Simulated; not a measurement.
# The band structure of TiGe₂N₄ monolayer

TiGe₂N₄ monolayer; a = 3.037 Å in the plane. The plot shows bands computed with PBE (a plane-wave cutoff of 420 eV and 18 × 18 × 1 k-points). Zero is the top of the valence band.

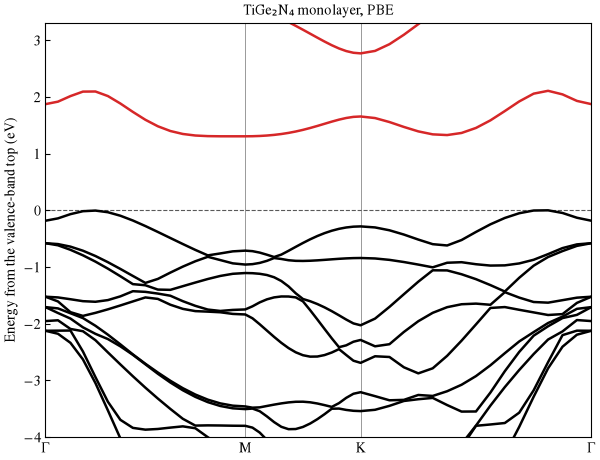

## Read from the plot

1. Where on the path does the valence band peak?
2. Where does the lowest empty state lie?
3. Is the gap on this path direct, and how large is it?

## Answers

1. Between Γ and K (about 19 % of the way from Γ). Another maximum, between Γ and M (about 25 % of the way from Γ), lies only 5 meV lower.
2. At M.
3. Indirect, 1.31 eV; the smallest vertical gap is 1.83 eV.

Gaps from PBE tend to fall short of measured ones, often by a third or more. Spin–orbit coupling isn't included.

Run time: 29 s on 2 threads of Intel Xeon Platinum 8375C at 2.90GHz (Ice Lake), shared host (SCF, bands and DOS, PBE-D3(BJ), TiGe2N4, 7 atoms, k-mesh 18×18×1, cutoff 420 eV).
